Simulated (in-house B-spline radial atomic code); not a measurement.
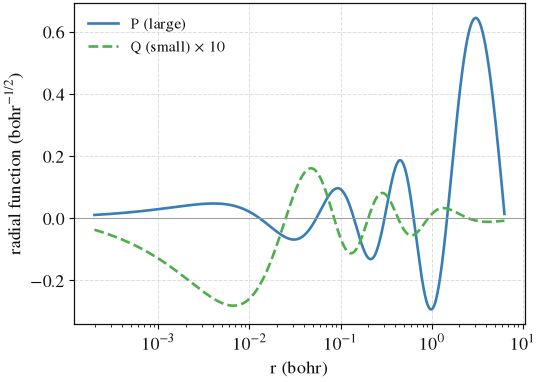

The neutral mendelevium atom in the configuration [Rn] 5f13 7s2 (open shells shared over both j by 2j + 1). It sits in a hard spherical wall of radius 6.38 bohr. The calculation used an in-house B-spline radial code at this level: Dirac-Coulomb LDA (Slater, VWN5), spherical fractional occupations, Fermi nucleus, hard spherical wall, basis-set limit.

```
Z = 101
electrons = 101.0
configuration = [Rn] 5f13 7s2
hamiltonian = dirac
method = lda,vwn
spin_polarised = False
nucleus = fermi
rms_radius = 5.892056891708521
mass_number = 258
atomic_mass = 258.098433634
speed_of_light = 137.035999084
wall_radius = 6.38
```

The plot shows the large and small radial components of the 7s1/2 spinor.

Describe it and give its main numbers.

Answer. The spinor has κ = −1: the large component has l = 0 and 6 radial nodes (r = 0.0129, 0.0543, 0.140, 0.304, 0.635 and 1.48 bohr), the small one has l = 1. The small component carries 0.0049 % of the norm; ⟨r⟩ = 3.29 bohr and the eigenvalue is −2.81 eV.

Run time: the calculation behind this needed 1.2 s (wall time) on one thread (processor not recorded).
